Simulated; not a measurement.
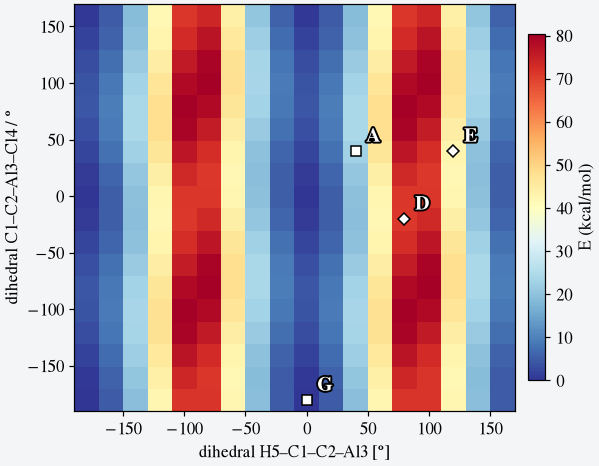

C₂H₄AlCl, SMILES C=[CH][AlH][Cl]. Coordinates scanned: (1) dihedral H5–C1–C2–Al3; (2) dihedral C1–C2–Al3–Cl4. Nothing is relaxed (all other coordinates rigid). The scan uses an 18 × 18 grid; 294 points were computed and 30 follow by symmetry. Points are written as (first, second). All energies are given in kcal/mol relative to the lowest grid point. The dihedral twists a double bond; near 90° a spin-restricted reference is unreliable. Method: RHF/def2-TZVP.

The picture shows one coloured cell a grid point, lettered points.

**Is D the lowest point of the computed grid?**

No. D lies 71 kcal/mol above the lowest grid point, which is at (0°, −180°).

**Rank the lettered points by energy, lowest first.**

G (0 kcal/mol), A (23 kcal/mol), E (43 kcal/mol), D (71 kcal/mol).

The run behind this (8 atoms in its input) took 37 min on one thread of Arm Neoverse N1. The host was shared with other jobs. The program was a development build.
